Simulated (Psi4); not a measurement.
## Geometry relaxation, with input and output: AlHCl2

The run: geometry relaxation of AlHCl2. Method and program: PBE0/def2-TZVP, RKS, dispersion D4 (Psi4 1.11).

The geometry comes from this level: own PBE0/def2-TZVP.

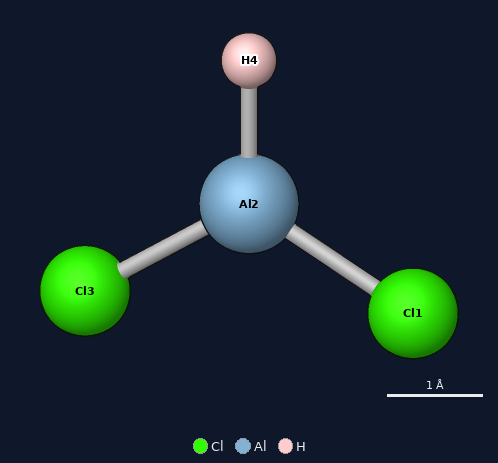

*The input geometry (ball-and-stick view, seen at a tilt; atoms are numbered from 1 in the order of the input). Sticks mark near contacts.*

**The input (calc.dat)**
```
memory 3.3 GB

molecule system {
  0 1
  Cl    -1.238000     0.676760     1.386910
  Al     0.165120     0.092530    -0.036250
  Cl    -0.144960    -1.713250    -1.025480
  H      1.410800     0.982560    -0.353760
  symmetry c1
}

set {
  basis                   def2-TZVP
  scf_type                df
  geom_maxiter            50
  max_force_g_convergence 0.0002
}

e = opt("pbe0-d4")
```

Machine: 2 threads of Intel Xeon @ 2.90GHz (Ice Lake), 64 GiB of memory available, shared host.

Launched with:
```bash
psi4 -n 2 calc.dat calc.out
```

**What the program printed**
```
Psi4 1.11 release

gradient() will perform analytic gradient computation.

   => Loading Basis Set <=

    Name: DEF2-TZVP
    Role: ORBITAL
    Keyword: BASIS

   => PBE0-D4(BJ,EEQ)ATM: Empirical Dispersion <=

        a1 =       0.400856
        a2 =       5.029288
       alp =      16.000000
        s6 =       1.000000
        s8 =       1.200655
        s9 =       1.000000
        ga =       3.000000
        gc =       2.000000
        wf =       6.000000

         ---------------------------------------------------------
                                   SCF
                              RKS Reference
                        2 Threads,   3147 MiB Core
         ---------------------------------------------------------

  ==> Geometry <==

    Molecular point group: c1
    Full point group: C1

    Geometry (in Angstrom), charge = 0, multiplicity = 1:

       Center              X                  Y                   Z               Mass
    ------------   -----------------  -----------------  -----------------  -----------------
         CL          -0.804172113866     1.011274411099     1.271475283188    34.968852682000
         AL           0.598947886134     0.427044411099    -0.151684716812    26.981538530000
         CL           0.288867886134    -1.378735588901    -1.140914716812    34.968852682000
         H            1.844627886134     1.317074411099    -0.469194716812     1.007825032230

  Running in c1 symmetry.

  Rotational constants: A =      0.60374  B =      0.07576  C =      0.06731 [cm^-1]
  Rotational constants: A =  18099.81971  B =   2271.20580  C =   2017.98466 [MHz]
  Nuclear repulsion =  165.251199515395029

  Charge       = 0
  Multiplicity = 1
  Electrons    = 48
  Nalpha       = 24
  Nbeta        = 24

  ==> Algorithm <==

  SCF Algorithm Type is DF.
  DIIS enabled.
  MOM disabled.
  Fractional occupation disabled.
  Guess Type is SAD.
  Energy threshold   = 1.00e-08
  Density threshold  = 1.00e-08
  Integral threshold = 1.00e-12

  ==> Primary Basis <==

  Basis Set: DEF2-TZVP
    Blend: DEF2-TZVP
    Number of shells: 43
    Number of basis functions: 117
    Number of Cartesian functions: 132
    Spherical Harmonics?: true
    Max angular momentum: 3

  ==> DFT Potential <==

   => LibXC <=

    Version 7.1.2

   => Composite Functional: PBE0-D4BJEEQATM <=

    PBE0-d4bjeeqatm Hyb-GGA Exchange-Correlation Functional

    Deriv               =              1
    GGA                 =           TRUE
    Meta                =          FALSE

    Exchange Hybrid     =           TRUE
    MP2 Hybrid          =          FALSE

   => Exchange Functionals <=

    0.7500   Perdew, Burke & Ernzerhof

   => Exact (HF) Exchange <=

    0.2500               HF

   => Correlation Functionals <=

    1.0000   Perdew, Burke & Ernzerhof

   => LibXC Density Thresholds  <==

    XC_HYB_GGA_XC_PBEH:  1.00E-15

   => Molecular Quadrature <=

    Radial Scheme          =       TREUTLER
    Pruning Scheme         =           NONE
    Nuclear Scheme         =       TREUTLER

    Blocking Scheme        =         OCTREE
    BS radius alpha        =              1
    Pruning alpha          =              1
    Radial Points          =             75
    Spherical Points       =            302
    Total Points           =          86201
    Total Blocks           =            720
    Max Points             =            254
    Max Functions          =            108
    Weights Tolerance      =       1.00E-15

   => Loading Basis Set <=

    Name: (DEF2-TZVP AUX)
    Role: JKFIT
    Keyword: DF_BASIS_SCF

  ==> Integral Setup <==

  DFHelper Memory: AOs need 0.043 GiB; user supplied 2.095 GiB.
  SCF_SUBTYPE=INCORE selected. In-core MEM_DF algorithm will be used.
  Using in-core AOs.

  ==> MemDFJK: Density-Fitted J/K Matrices <==

    J tasked:                   Yes
    K tasked:                   Yes
    wK tasked:                   No
    Memory [MiB]:              2145
    Algorithm:                 Core
    Schwarz Cutoff:           1E-12
    Mask sparsity (%):       4.2662
    Fitting Condition:        1E-10

   => Auxiliary Basis Set <=

  Basis Set: (DEF2-TZVP AUX)
    Blend: DEF2-UNIVERSAL-JKFIT
    Number of shells: 120
    Number of basis functions: 402
    Number of Cartesian functions: 485
    Spherical Harmonics?: true
    Max angular momentum: 4

  Cached 100.0% of DFT collocation blocks in 0.210 [GiB].

  Minimum eigenvalue in the overlap matrix is 9.1020235724E-03.
  Reciprocal condition number of the overlap matrix is 2.1762648374E-03.
    Using symmetric orthogonalization.

  ==> Pre-Iterations <==

  SCF Guess: Superposition of Atomic Densities via on-the-fly atomic UHF (no occupation information).

   -------------------------
    Irrep   Nso     Nmo
   -------------------------
     A        117     117
   -------------------------
    Total     117     117
   -------------------------

  ==> Iterations <==

                           Total Energy        Delta E     RMS |[F,P]|

   @DF-RKS iter SAD: -1162.84508155108119   -1.16285e+03   0.00000e+00
   @DF-RKS iter   1: -1163.12282352635066   -2.77742e-01   3.95748e-03 ADIIS/DIIS
   @DF-RKS iter   2: -1163.14987632210978   -2.70528e-02   2.84475e-03 ADIIS/DIIS
   @DF-RKS iter   3: -1163.18487596904561   -3.49996e-02   2.67820e-04 ADIIS/DIIS
   @DF-RKS iter   4: -1163.18534553793779   -4.69569e-04   6.59885e-05 DIIS
   @DF-RKS iter   5: -1163.18537419881386   -2.86609e-05   1.73335e-05 DIIS
   @DF-RKS iter   6: -1163.18537644500793   -2.24619e-06   2.30866e-06 DIIS
   @DF-RKS iter   7: -1163.18537648400752   -3.89996e-08   5.32943e-07 DIIS
   @DF-RKS iter   8: -1163.18537648599863   -1.99111e-09   1.07276e-07 DIIS
   @DF-RKS iter   9: -1163.18537648609208   -9.34506e-11   1.18132e-08 DIIS
   @DF-RKS iter  10: -1163.18537648609254   -4.54747e-13   1.28745e-09 DIIS
  Energy and wave function converged.

  ==> Post-Iterations <==

   Electrons on quadrature grid:
      Ntotal   =   47.9999951227 ; deviation = -4.877e-06

    Orbital Energies [Eh]
    ---------------------

    Doubly Occupied:

       1A   -101.702612     2A   -101.702605     3A    -56.208374
       4A     -9.530186     5A     -9.530178     6A     -7.260673
       7A     -7.260665     8A     -7.258017     9A     -7.258010
      10A     -7.257195    11A     -7.257187    12A     -4.236764
      13A     -2.770871    14A     -2.765492    15A     -2.763048
      16A     -0.850465    17A     -0.839067    18A     -0.469345
      19A     -0.402844    20A     -0.386036    21A     -0.368501
      22A     -0.352761    23A     -0.343723    24A     -0.342544

    Virtual:

      25A     -0.052597    26A     -0.018778    27A      0.032844
      28A      0.096376    29A      0.100545    30A      0.133503
      31A      0.141334    32A      0.157369    33A      0.168476
      34A      0.185936    35A      0.193719    36A      0.230540
      37A      0.244379    38A      0.324043    39A      0.347832
      40A      0.354940    41A      0.382410    42A      0.385351
      43A      0.414462    44A      0.422456    45A      0.425196
      46A      0.470732    47A      0.488484    48A      0.514955
      49A      0.525509    50A      0.540379    51A      0.556701
      52A      0.557128    53A      0.573021    54A      0.714337
      55A      0.727854    56A      0.742029    57A      0.753172
      58A      0.765131    59A      0.819398    60A      0.823862
      61A      0.895776    62A      0.926944    63A      0.968912
      64A      0.999524    65A      1.023080    66A      1.080655
      67A      1.104324    68A      1.126159    69A      1.738356
      70A      1.761581    71A      1.770561    72A      1.792377
      73A      1.800127    74A      1.844831    75A      1.851623
      76A      1.856975    77A      1.889364    78A      1.913929
      79A      1.919973    80A      1.925966    81A      1.961611
      82A      1.991113    83A      2.012026    84A      2.076829
      85A      2.082637    86A      2.083193    87A      2.089631
      88A      2.096468    89A      2.097082    90A      2.157804
      91A      2.218948    92A      2.231304    93A      2.232470
      94A      2.250231    95A      2.255075    96A      2.262096
      97A      2.312894    98A      2.376577    99A      2.406723
     100A      2.421731   101A      2.429578   102A      2.617607
     103A      2.777995   104A      2.834595   105A      2.929326
     106A      7.553980   107A      9.162919   108A      9.320475
     109A      9.413479   110A     10.754717   111A     10.770254
     112A     10.771897   113A     10.818128   114A     11.026174
     115A     11.042206   116A     24.734543   117A     24.905944

    Final Occupation by Irrep:
              A
    DOCC [    24 ]
    NA   [    24 ]
    NB   [    24 ]

  @DF-RKS Final Energy: -1163.18537648609254

   => Energetics <=

    Nuclear Repulsion Energy =            165.2511995153950295
    One-Electron Energy =               -1938.4714426297880436
    Two-Electron Energy =                 666.8243789117295819
    DFT Exchange-Correlation Energy =     -56.7866841184887647
    Empirical Dispersion Energy =          -0.0028281649406082
    VV10 Nonlocal Energy =                  0.0000000000000000
    Total Energy =                      -1163.1853764860927640

Computation Completed

Properties will be evaluated at   0.000000,   0.000000,   0.000000 [a0]

Properties computed using the SCF density matrix

 Multipole Moments:

 ------------------------------------------------------------------------------------
     Multipole            Electronic (a.u.)      Nuclear  (a.u.)        Total (a.u.)
 ------------------------------------------------------------------------------------

 L = 1.  Multiply by 2.5417464519 to convert [e a0] to [Debye]
 Dipole X            :         -1.3199711            1.6455329            0.3255618
 Dipole Y            :         -0.9438519            1.1750539            0.2312020
 Dipole Z            :          0.3373292           -0.4186998           -0.0813707
 Magnitude           :                                                    0.4075120

 ------------------------------------------------------------------------------------

	total time  =          3 seconds =       0.05 minutes

         ------------------------------------------------------------
                                   SCF GRAD
         ------------------------------------------------------------

  ==> Geometry <==

    Molecular point group: c1
    Full point group: C1

    Geometry (in Angstrom), charge = 0, multiplicity = 1:

       Center              X                  Y                   Z               Mass
    ------------   -----------------  -----------------  -----------------  -----------------
         CL          -0.804172113866     1.011274411099     1.271475283188    34.968852682000
         AL           0.598947886134     0.427044411099    -0.151684716812    26.981538530000
         CL           0.288867886134    -1.378735588901    -1.140914716812    34.968852682000
         H            1.844627886134     1.317074411099    -0.469194716812     1.007825032230

  Nuclear repulsion =  165.251199515395029

  ==> Basis Set <==

  Basis Set: DEF2-TZVP
    Blend: DEF2-TZVP
    Number of shells: 43
    Number of basis functions: 117
    Number of Cartesian functions: 132
    Spherical Harmonics?: true
    Max angular momentum: 3

  ==> DFJKGrad: Density-Fitted SCF Gradients <==

    Gradient:                    1
    J tasked:                  Yes
    K tasked:                  Yes
    wK tasked:                  No
    Integrals threads:           2
    Memory [MiB]:             2360
    Schwarz Cutoff:          1E-12
    Fitting Condition:       1E-10

   => Auxiliary Basis Set <=

  Basis Set: (DEF2-TZVP AUX)
    Blend: DEF2-UNIVERSAL-JKFIT
    Number of shells: 120
    Number of basis functions: 402
    Number of Cartesian functions: 485
    Spherical Harmonics?: true
    Max angular momentum: 4

  ==> DFT Potential <==

   => LibXC <=

    Version 7.1.2

   => Composite Functional: PBE0-D4BJEEQATM <=

    PBE0-d4bjeeqatm Hyb-GGA Exchange-Correlation Functional

    Deriv               =              1
    GGA                 =           TRUE
    Meta                =          FALSE

    Exchange Hybrid     =           TRUE
    MP2 Hybrid          =          FALSE

   => Exchange Functionals <=

    0.7500   Perdew, Burke & Ernzerhof

   => Exact (HF) Exchange <=

    0.2500               HF

   => Correlation Functionals <=

    1.0000   Perdew, Burke & Ernzerhof

   => LibXC Density Thresholds  <==

    XC_HYB_GGA_XC_PBEH:  1.00E-15

   => Molecular Quadrature <=

    Radial Scheme          =       TREUTLER
    Pruning Scheme         =           NONE
    Nuclear Scheme         =       TREUTLER

    Blocking Scheme        =         OCTREE
    BS radius alpha        =              1
    Pruning alpha          =              1
    Radial Points          =             75
    Spherical Points       =            302
    Total Points           =          86201
    Total Blocks           =            720
    Max Points             =            254
    Max Functions          =            108
    Weights Tolerance      =       1.00E-15

  -Total Gradient:
     Atom            X                  Y                   Z
    ------   -----------------  -----------------  -----------------
       1       -0.000027194453     0.000016942023     0.000003313281
       2        0.000201831984     0.000096850730     0.000009914122
       3       -0.000013015915    -0.000018065064    -0.000030680114
       4        0.000031244827     0.000042489624    -0.000032062946

	total time  =          1 seconds =       0.02 minutes

    			-----------------------------------------

    			 OPTKING 3.0: for geometry optimizations

    			        with contributions from

    			-----------------------------------------

	                            ===> Fragment 1 <==

	 Z (Atomic Numbers)          Masses                          Geom
	      17.000000            34.968853         -1.51966505  1.91103167  2.40274006
	      13.000000            26.981539          1.13184747  0.80699698 -0.28664257
	      17.000000            34.968853          0.54588119 -2.60543266 -2.15601635
	       1.000000             1.007825          3.48584151  2.48890992 -0.88664951

	 - Coordinate -           - BOHR/RAD -       - ANG/DEG -
	 R(1,2)           =         3.934741           2.082176
	 R(2,3)           =         3.934792           2.082202
	 R(2,4)           =         2.954679           1.563549
	 B(1,2,3)         =         2.057490         117.885483
	 B(1,2,4)         =         2.112915         121.061095
	 B(3,2,4)         =         2.112779         121.053347
	 O(1,2,3,4)       =        -0.001510          -0.086543
	 O(3,2,1,4)       =         0.001511           0.086550
	 O(4,2,1,3)       =        -0.001464          -0.083880

	        --- Internal Coordinate Step in ANG or DEG, aJ/ANG or AJ/DEG ---
	-------------------------------------------------------------------------------
	           Coordinate      Previous         Force          Change          New
	           ----------      --------        ------          ------        ------
	               R(1,2)       2.08218       -0.00047       -0.00011       2.08206
	               R(2,3)       2.08220       -0.00052       -0.00013       2.08208
	               R(2,4)       1.56355        0.00004        0.00002       1.56357
	             B(1,2,3)     117.88548        0.00001        0.02770     117.91319
	             B(1,2,4)     121.06110       -0.00001       -0.02510     121.03599
	             B(3,2,4)     121.05335       -0.00000       -0.02214     121.03120
	           O(1,2,3,4)      -0.08654        0.00000        1.49582       1.40927
	           O(3,2,1,4)       0.08655       -0.00000       -1.49589      -1.40934
	           O(4,2,1,3)      -0.08388        0.00000        1.45045       1.36657
	-------------------------------------------------------------------------------

	                                 ==> Convergence Check <==

	Measures of convergence in internal coordinates in au.

	Criteria marked as inactive (o), active & met (*), and active & unmet ( ).

	----------------------------------------------------------------------------------------------~
	   Step    Total Energy     Delta E     Max Force     RMS Force      Max Disp      RMS Disp   ~
	----------------------------------------------------------------------------------------------~
	  Convergence Criteria              o    2.00e-04 *             o             o             o~
	----------------------------------------------------------------------------------------------~
	     1   -1163.18537649   -1.16e+03 o    1.32e-04 *    6.29e-05 o    2.61e-02 o    1.49e-02 o  ~
	----------------------------------------------------------------------------------------------

Next Geometry in Ang
	Fragment 1 (Ang)

	   Cl  -0.8021119500   1.0098631141   1.2740380736
	   Al   0.5924762330   0.4326038859  -0.1601454875
	   Cl   0.2910117924  -1.3803668157  -1.1385620044
	    H   1.8468954692   1.3145574601  -0.4656494489

    Final optimized geometry and variables:
    Molecular point group: c1
    Full point group: C1

    Geometry (in Angstrom), charge = 0, multiplicity = 1:

    CL          -0.804172113866     1.011274411099     1.271475283188
    AL           0.598947886134     0.427044411099    -0.151684716812
    CL           0.288867886134    -1.378735588901    -1.140914716812
    H            1.844627886134     1.317074411099    -0.469194716812

    Psi4 run time: 0:00:05.12
```

**Standard output**
```
Optimizer: Optimization complete!
```

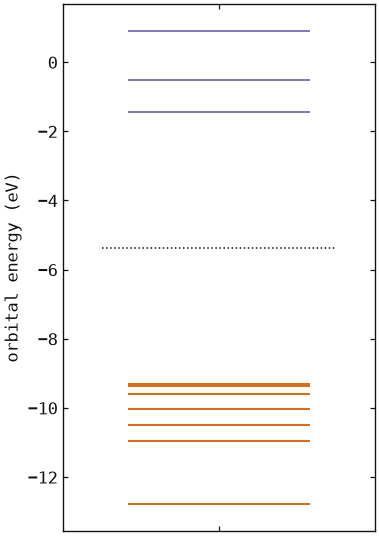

*Orbital energies near the frontier; the dotted line parts filled from empty levels, and levels within 0.02 eV of each other stand side by side.*

Highest filled −9.32 eV, lowest empty −1.43 eV, 7.89 eV apart.

**Summary**

```json
{"quantity": "outcome", "value": "converged"}
{"quantity": "total energy", "value": "−1163.185376 hartree"}
{"quantity": "dispersion energy", "value": "−0.002828 hartree"}
{"quantity": "basis functions", "value": "117"}
{"quantity": "HOMO", "value": "−9.32 eV"}
{"quantity": "LUMO", "value": "−1.43 eV"}
{"quantity": "dipole moment", "value": "1.04 D"}
{"quantity": "wall time", "value": "6.6 s (CPU time 13 s)"}
{"quantity": "peak memory", "value": "0.51 GiB"}
```
